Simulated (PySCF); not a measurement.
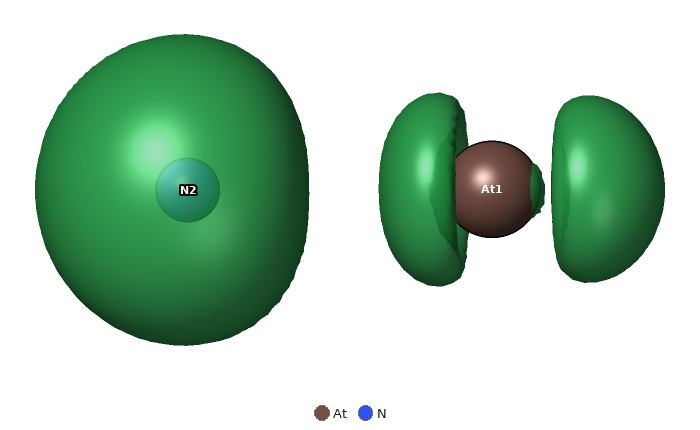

Figure. AtN (charge −1, quartet). Isosurfaces of the spin density at +0.015 (green) and −0.015 e/Å³ (red), seen from one side.

Core potentials replace the inner electrons of At.

Computed with PBE0/aug-cc-pVDZ(-PP), non-relativistic Hamiltonian with scalar-relativistic core potentials where named, at a bond length of 3.054 Å in PySCF 2.14.0.

```xyz
2

At    0.0000    0.0000   -0.1909
N     0.0000    0.0000    2.8631
```

> Describe the spin distribution.

The unpaired spin (3 electrons) lies mostly on N2 (about 2.8) and At1 (about 0.2), in electrons by Hirshfeld's partition. Only one sign reaches the isovalue.
